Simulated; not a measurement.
Geometry relaxation of CH7BOSi (part 2 of 2)

CH7BOSi; RKS PBE-D4/def2-SVP. The geometry: force-field start.

Geometry of the input (Å):
```
C  -1.0207  1.0177  0.3792
B  -0.3176  -0.3294  0.2223
O  -0.8241  -1.4993  0.9347
Si 1.3148  -0.4604  -0.9342
H  -0.3680  1.8175  0.7516
H  -1.4389  1.4047  -0.6279
H  -1.9024  0.9560  1.0640
H  -0.2688  -1.4591  1.8058
H  2.4054  -0.8762  -0.0909
H  1.5184  0.8364  -1.5237
H  0.9675  -1.4650  -1.9602
```

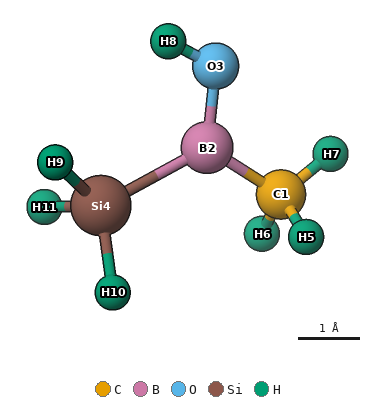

*The geometry at step 12 of the log (ball-and-stick view, seen at a tilt; atoms are numbered from 1 in the order of the input).*

### Trajectory as extended XYZ, continued
```
11
Properties=species:S:1:pos:R:3:forces:R:3 step=5 energy=-11738.76622
C    -1.1797    1.1050    0.3666    0.0795  -0.0156   0.0138
B    -0.3568   -0.2372    0.3613   -0.0165   0.3348  -0.0297
O    -0.7535   -1.2229    1.2179    0.4807  -0.1899   0.4002
Si    1.2793   -0.4976   -0.8406    0.1550   0.0798  -0.1592
H    -0.5018    1.9265    0.7018   -0.0187  -0.0913  -0.0014
H    -1.5213    1.4228   -0.6377   -0.0643  -0.0174  -0.0981
H    -2.0372    1.0648    1.0653   -0.1063   0.0245  -0.0216
H    -0.0302   -1.8745    1.3428   -0.4462  -0.0960  -0.1569
H     2.5049   -1.0018   -0.1019   -0.0896  -0.0123   0.0073
H     1.6797    0.7806   -1.5387    0.0080  -0.0456   0.0058
H     0.9821   -1.5226   -1.9161    0.0185   0.0289   0.0399
11
Properties=species:S:1:pos:R:3:forces:R:3 step=6 energy=-11738.82033
C    -1.1960    1.0942    0.3554    0.0270   0.0916  -0.0254
B    -0.3278   -0.2150    0.3994    0.1106  -0.0050   0.1184
O    -0.6322   -1.1467    1.3575   -0.0395  -0.0266  -0.1376
Si    1.2779   -0.4836   -0.8648   -0.0667  -0.0495   0.0185
H    -0.5728    1.9173    0.7770    0.0134   0.0084  -0.0273
H    -1.4371    1.4195   -0.6807   -0.0157  -0.0434   0.0776
H    -2.1212    1.0426    0.9637   -0.0320  -0.0501  -0.0338
H    -0.0507   -1.9295    1.3420    0.0201   0.0705   0.0246
H     2.4722   -1.0682   -0.1411   -0.0182   0.0027   0.0010
H     1.7284    0.7894   -1.5377   -0.0168  -0.0237   0.0060
H     0.9250   -1.4771   -1.9499    0.0177   0.0249  -0.0222
11
Properties=species:S:1:pos:R:3:forces:R:3 step=7 energy=-11738.82151
C    -1.1962    1.0908    0.3567   -0.1883   0.1340  -0.0426
B    -0.3144   -0.2014    0.3950    0.0591  -0.0756   0.1570
O    -0.6349   -1.1265    1.3515    0.0495  -0.1687  -0.0619
Si    1.2861   -0.4817   -0.8655   -0.0200  -0.0643   0.0112
H    -0.5879    1.9321    0.7515    0.0801   0.1156  -0.0280
H    -1.4792    1.3827   -0.6769    0.0067   0.0301   0.0237
H    -2.1085    1.0255    0.9870    0.0348  -0.0614  -0.0589
H    -0.0525   -1.9095    1.3551    0.0047   0.0701   0.0134
H     2.4595   -1.1126   -0.1472   -0.0107   0.0054   0.0063
H     1.7756    0.7878   -1.5148   -0.0155   0.0002   0.0069
H     0.9181   -1.4442   -1.9718   -0.0006   0.0147  -0.0271
11
Properties=species:S:1:pos:R:3:forces:R:3 step=8 energy=-11738.82449
C    -1.2011    1.0994    0.3458   -0.0473  -0.0355   0.1124
B    -0.3002   -0.1860    0.4267    0.0519  -0.1501  -0.1970
O    -0.6112   -1.1287    1.3696    0.0232   0.0911   0.0599
Si    1.2734   -0.5014   -0.8660    0.0214   0.0770   0.0792
H    -0.6262    1.9730    0.7323   -0.0269  -0.0402  -0.0080
H    -1.4801    1.3667   -0.6942    0.0204  -0.0209  -0.0302
H    -2.1217    0.9893    0.9546   -0.0124   0.0808   0.0116
H     0.0176   -1.8733    1.3940   -0.0293   0.0030  -0.0285
H     2.4193   -1.2006   -0.1679    0.0092  -0.0361  -0.0163
H     1.8117    0.7837   -1.4388    0.0220   0.0157  -0.0259
H     0.8842   -1.3792   -2.0355   -0.0322   0.0152   0.0429
11
Properties=species:S:1:pos:R:3:forces:R:3 step=9 energy=-11738.82974
C    -1.2054    1.0931    0.3455   -0.0588  -0.0026   0.0307
B    -0.3025   -0.1910    0.4181    0.0773  -0.0312  -0.0347
O    -0.6075   -1.1238    1.3711   -0.0245   0.0178   0.0312
Si    1.2836   -0.4912   -0.8578   -0.0155   0.0155   0.0081
H    -0.6230    1.9656    0.7212   -0.0077  -0.0199  -0.0128
H    -1.4889    1.3544   -0.6953    0.0074   0.0003  -0.0170
H    -2.1233    0.9991    0.9618    0.0102   0.0329  -0.0022
H     0.0116   -1.8755    1.3915    0.0135  -0.0173  -0.0102
H     2.4260   -1.2116   -0.1732   -0.0125  -0.0031  -0.0120
H     1.8268    0.7887   -1.4412    0.0109  -0.0029   0.0070
H     0.8681   -1.3648   -2.0211   -0.0004   0.0105   0.0119
11
Properties=species:S:1:pos:R:3:forces:R:3 step=10 energy=-11738.83281
C    -1.2135    1.0823    0.3379    0.0000   0.0143  -0.0119
B    -0.2968   -0.1926    0.4291   -0.0149  -0.0216  -0.0002
O    -0.5929   -1.1201    1.3909   -0.0010   0.0126   0.0018
Si    1.2838   -0.4859   -0.8501    0.0026   0.0062  -0.0069
H    -0.6247    1.9700    0.6616    0.0073   0.0083   0.0068
H    -1.5170    1.3056   -0.7070   -0.0003  -0.0170  -0.0047
H    -2.1188    1.0184    0.9747    0.0000  -0.0109   0.0091
H     0.0302   -1.8693    1.4104    0.0033   0.0066   0.0014
H     2.4030   -1.2666   -0.1964    0.0001  -0.0085   0.0015
H     1.8658    0.7986   -1.3822    0.0118   0.0096   0.0073
H     0.8465   -1.2976   -2.0481   -0.0089   0.0003  -0.0042
11
Properties=species:S:1:pos:R:3:forces:R:3 step=11 energy=-11738.82990 accepted=F
C    -1.2307    1.0618    0.3169    0.0492   0.2242  -0.1525
B    -0.2831   -0.1899    0.4465   -0.0715  -0.0013   0.0609
O    -0.5511   -1.0955    1.4384    0.0400   0.0086  -0.0412
Si    1.2862   -0.4807   -0.8409    0.1528  -0.0615  -0.1611
H    -0.6450    1.9944    0.5322   -0.1463  -0.2291  -0.0343
H    -1.5933    1.1909   -0.7343    0.0699  -0.0420   0.2295
H    -2.1061    1.0298    1.0002    0.0616  -0.0053  -0.0346
H     0.0874   -1.8332    1.4671   -0.0333   0.0544   0.0008
H     2.3356   -1.4216   -0.2496   -0.1526   0.1403  -0.1144
H     1.9808    0.8175   -1.2263   -0.0867  -0.2100   0.0417
H     0.7848   -1.1307   -2.1297    0.1169   0.1217   0.2052
11
Properties=species:S:1:pos:R:3:forces:R:3 step=12 energy=-11738.83576
C    -1.2231    1.0733    0.3278    0.0131   0.0140  -0.0220
B    -0.2930   -0.1914    0.4365   -0.0205  -0.0007   0.0269
O    -0.5744   -1.1061    1.4151    0.0181   0.0106  -0.0170
Si    1.2836   -0.4833   -0.8468    0.0462  -0.0197  -0.0372
H    -0.6370    1.9794    0.6041   -0.0087  -0.0161   0.0018
H    -1.5531    1.2531   -0.7182   -0.0020  -0.0115   0.0107
H    -2.1135    1.0210    0.9865    0.0036  -0.0069   0.0039
H     0.0579   -1.8479    1.4420   -0.0096   0.0171  -0.0003
H     2.3686   -1.3408   -0.2273   -0.0255   0.0093  -0.0062
H     1.9254    0.8022   -1.3102   -0.0148  -0.0193   0.0183
H     0.8242   -1.2166   -2.0887    0.0001   0.0232   0.0211
11
Properties=species:S:1:pos:R:3:forces:R:3 step=13 energy=-11738.83737
C    -1.2310    1.0636    0.3156    0.0269   0.0443  -0.0448
B    -0.2859   -0.1892    0.4435   -0.0249  -0.0024   0.0300
O    -0.5530   -1.0911    1.4382    0.0220   0.0166  -0.0230
Si    1.2865   -0.4835   -0.8439    0.0394  -0.0267  -0.0625
H    -0.6490    1.9867    0.5474   -0.0430  -0.0628  -0.0091
H    -1.5860    1.2018   -0.7307    0.0138  -0.0144   0.0676
H    -2.1070    1.0221    0.9949    0.0140  -0.0004  -0.0109
H     0.0874   -1.8261    1.4715   -0.0165   0.0240  -0.0015
H     2.3313   -1.4158   -0.2542   -0.0571   0.0559  -0.0511
H     1.9752    0.8059   -1.2352   -0.0219  -0.0822   0.0234
H     0.7972   -1.1315   -2.1265    0.0473   0.0481   0.0819
11
Properties=species:S:1:pos:R:3:forces:R:3 step=14 energy=-11738.83854
C    -1.2375    1.0593    0.3117    0.0267   0.0510  -0.0503
B    -0.2865   -0.1881    0.4466   -0.0243   0.0016   0.0421
O    -0.5447   -1.0815    1.4513    0.0190   0.0212  -0.0384
Si    1.2845   -0.4831   -0.8427    0.0796  -0.0408  -0.0886
H    -0.6572    1.9879    0.5258   -0.0450  -0.0654  -0.0103
H    -1.6031    1.1820   -0.7332    0.0160  -0.0133   0.0753
H    -2.1070    1.0236    1.0000    0.0169  -0.0033  -0.0157
H     0.0975   -1.8145    1.4861   -0.0086   0.0170   0.0025
H     2.3162   -1.4439   -0.2771   -0.0637   0.0476  -0.0236
H     2.0054    0.7973   -1.2049   -0.0438  -0.0660   0.0261
H     0.7979   -1.0961   -2.1429    0.0272   0.0505   0.0810
11
Properties=species:S:1:pos:R:3:forces:R:3 step=15 energy=-11738.84059
C    -1.2454    1.0508    0.3023    0.0153   0.0497  -0.0337
B    -0.2816   -0.1848    0.4503   -0.0348  -0.0162   0.0243
O    -0.5270   -1.0653    1.4692    0.0181   0.0346  -0.0268
Si    1.2842   -0.4855   -0.8443    0.0645  -0.0128  -0.0592
H    -0.6722    1.9882    0.4915   -0.0331  -0.0454  -0.0092
H    -1.6259    1.1491   -0.7392    0.0143  -0.0106   0.0602
H    -2.1055    1.0208    1.0027    0.0162  -0.0071  -0.0181
H     0.1234   -1.7901    1.5124   -0.0007  -0.0015  -0.0013
H     2.2787   -1.4975   -0.3051   -0.0431   0.0367  -0.0218
H     2.0469    0.7855   -1.1484   -0.0376  -0.0624   0.0183
H     0.7901   -1.0283   -2.1707    0.0208   0.0350   0.0673
11
Properties=species:S:1:pos:R:3:forces:R:3 step=16 energy=-11738.84111
C    -1.2615    1.0356    0.2839   -0.0200   0.0294  -0.0256
B    -0.2785   -0.1816    0.4513    0.0422  -0.0120   0.0980
O    -0.4856   -1.0266    1.5091   -0.0306   0.0315  -0.0812
Si    1.2862   -0.4895   -0.8438    0.0479  -0.0111  -0.1071
H    -0.7006    1.9876    0.4274   -0.0209  -0.0357  -0.0089
H    -1.6720    1.0906   -0.7489    0.0182  -0.0050   0.0483
H    -2.1028    1.0146    1.0072    0.0157  -0.0005  -0.0191
H     0.1669   -1.7493    1.5523    0.0209   0.0048   0.0116
H     2.2124   -1.5953   -0.3614   -0.0664   0.0828  -0.0408
H     2.1262    0.7586   -1.0433   -0.0734  -0.1199   0.0191
H     0.7750   -0.9017   -2.2131    0.0662   0.0359   0.1058
11
Properties=species:S:1:pos:R:3:forces:R:3 step=17 energy=-11738.84205
C    -1.2617    1.0367    0.2861   -0.0004   0.0332  -0.0067
B    -0.2730   -0.1751    0.4587   -0.0496  -0.0722   0.0050
O    -0.4928   -1.0319    1.5039    0.0452   0.0590  -0.0234
Si    1.2819   -0.4905   -0.8462    0.0982   0.0044  -0.0680
H    -0.7072    1.9915    0.4337   -0.0210  -0.0248  -0.0072
H    -1.6657    1.0901   -0.7489    0.0165  -0.0064   0.0344
H    -2.1076    1.0099    1.0034    0.0131   0.0017  -0.0115
H     0.1743   -1.7407    1.5615   -0.0175  -0.0055  -0.0120
H     2.2068   -1.5969   -0.3679   -0.0519   0.0575  -0.0215
H     2.1278    0.7506   -1.0452   -0.0503  -0.0788   0.0134
H     0.7827   -0.9008   -2.2184    0.0177   0.0321   0.0976
11
Properties=species:S:1:pos:R:3:forces:R:3 step=18 energy=-11738.84356
C    -1.2631    1.0338    0.2829    0.0061   0.0022   0.0029
B    -0.2735   -0.1767    0.4577    0.0085  -0.0037  -0.0058
O    -0.4825   -1.0233    1.5114    0.0010  -0.0016   0.0019
Si    1.2830   -0.4898   -0.8457    0.0028  -0.0043   0.0018
H    -0.7104    1.9902    0.4173    0.0016   0.0004   0.0011
H    -1.6712    1.0759   -0.7497   -0.0108  -0.0020   0.0029
H    -2.1038    1.0118    1.0056   -0.0069   0.0029  -0.0051
H     0.1784   -1.7383    1.5614   -0.0023   0.0013   0.0035
H     2.1933   -1.6059   -0.3778   -0.0031  -0.0001  -0.0012
H     2.1360    0.7419   -1.0264    0.0031   0.0032   0.0005
H     0.7794   -0.8768   -2.2161   -0.0002   0.0017  -0.0024
```

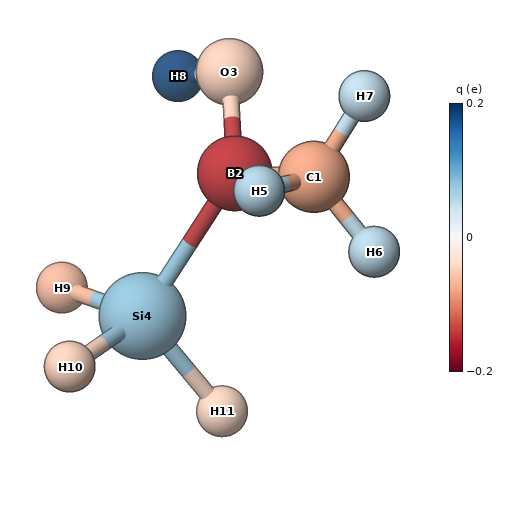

*Mulliken charges, as the colour of each atom (ball-and-stick view, seen at a tilt; atoms are numbered from 1 in the order of the input).*

By element: C −0.08, B −0.14, O −0.05, Si +0.08 and H −0.07 to +0.19 e.

### Key numbers

| quantity | value |
| --- | --- |
| outcome | converged |
| total energy | −11738.8436 eV |
| mean-field energy | −11738.6569 eV |
| dispersion energy | −0.1867 eV |
| SCF solution under orbital rotations | stable |
| largest force (length of the vector) at the end | 0.011 eV/Å |
| dipole moment | 0.70 D |
| wall time | 33 s (CPU time 61 s) |
| peak memory | 0.17 GiB |

Hardware used: 2 threads of Intel Xeon Platinum 8259CL. The host was shared, and the program was a development build.
